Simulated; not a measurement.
## Electronic structure of BClH2O···H2O in real space

```xyz
8

B     0.0714   -0.2685    0.0377
Cl    0.0191   -0.7672    1.7982
H     1.1344   -0.0676   -0.4975
O    -1.0743   -0.3083   -0.6614
H    -1.8299   -0.6527   -0.1394
O    -0.2914    2.2276    0.6614
H    -1.0857    1.9507    0.1586
H    -0.3900    1.7551    1.5289
```

Not at a stationary point (largest force 0.9 eV/Å).

The calculation used RKS LDA/def2-SVP.

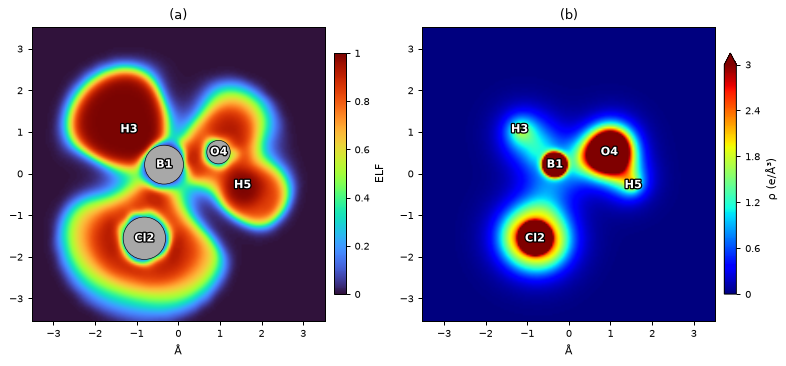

Figure 1. (a) ELF; (b) total electron density on the plane of atoms Cl2, B1 and O4. Grey discs cover the atomic cores in the ELF map.

**Read the bonding off the picture.**

The section cuts through B, Cl, H and O sites.
B–O (1.34 Å): the density is about 2.2 e/Å³ at the midpoint; the ELF peaks at about 0.90 between the atoms (a polar covalent bond).
B–Cl (1.83 Å): ρ is about 1.1 e/Å³ halfway; the ELF peaks at about 0.90 between the atoms: a shared but strongly polarised pair.
O–H (0.98 Å): the density is about 3.5 e/Å³ at the midpoint; the ELF climbs to about 1 towards the hydrogen, as it does in any bond to H: a covalent bond by its length.
B–H (1.21 Å): ρ is about 1.2 e/Å³ halfway; the ELF climbs to about 1 towards the hydrogen (a covalent bond by its length).
The ELF also peaks beside Cl2 and O4, away from the bonds: lone-pair regions.

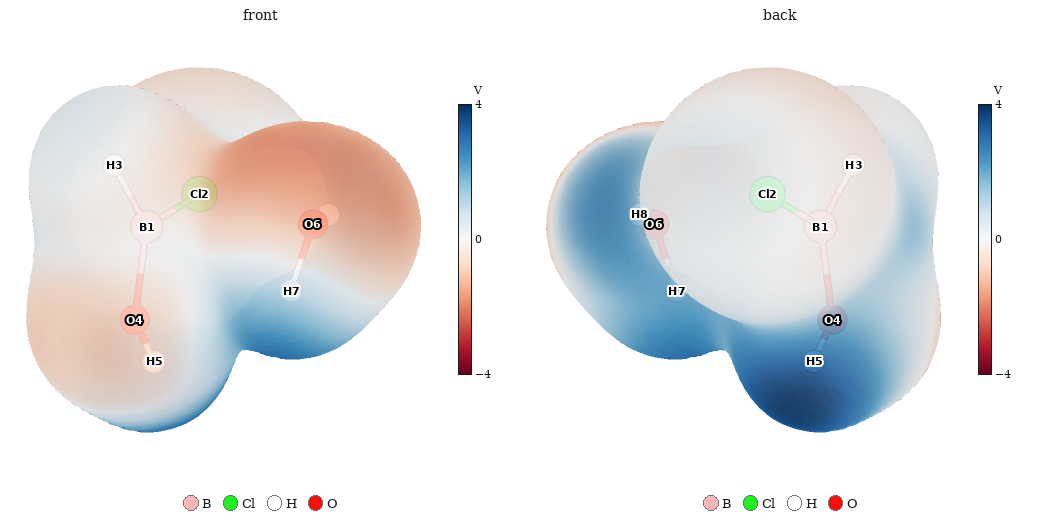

Figure 2. The electrostatic potential painted on the density surface at 0.004 e/bohr³, seen from the front and from behind; red is negative and blue positive.

**Describe the electrostatic potential map.**

The most negative region (about −1.8 V) lies over O6, the most positive (about +3.9 V) over H5. O6 is a likely acceptor of a hydrogen bond.

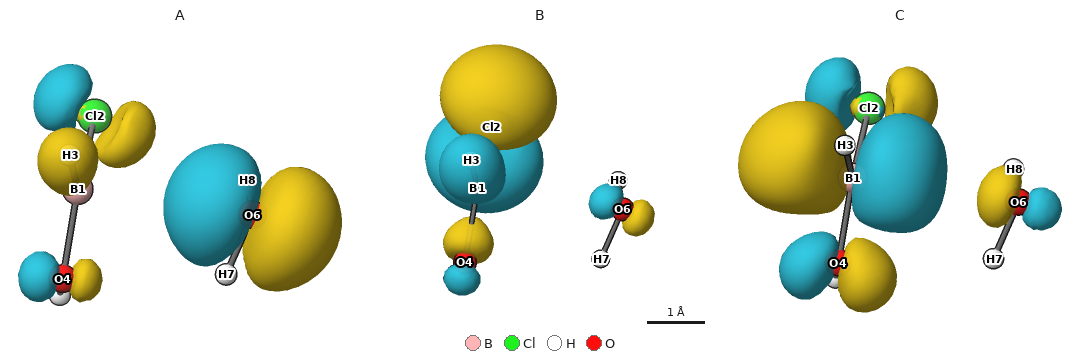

Figure 3. Three frontier orbitals at ±0.15 Å⁻³ᐟ² (yellow and cyan are the two phases), in no order.

**Which picture is the HOMO−1, the HOMO and the LUMO?**

B is the HOMO−1 (−7.63 eV). It lies mainly on Cl2 (about 80 %) and B1 (about 10 %); largely a lone pair of Cl2. A is the HOMO (−7.11 eV). It lies mainly on O6 (about 75 %) and Cl2 (about 10 %); largely a lone pair of O6. C is the LUMO (−1.10 eV). It lies mainly on B1 (about 55 %), O4 (about 15 %), Cl2 (about 15 %) and H3 (about 5 %).

**What is the HOMO–LUMO gap?**

6.01 eV between the orbital energies.

Cost: the LDA/def2-SVP relaxation behind this (8 atoms in its input) took 15 s of wall time on one thread of Arm Neoverse V1, with a peak memory of 0.14 GiB. Launch command: `dft run input.yaml --threads 1 --pin off --max-ram 2048MiB --backend cpu --events-out ev --progress --plain --runs-dir out`. The host was shared, so the time is rough. The program was a development build.
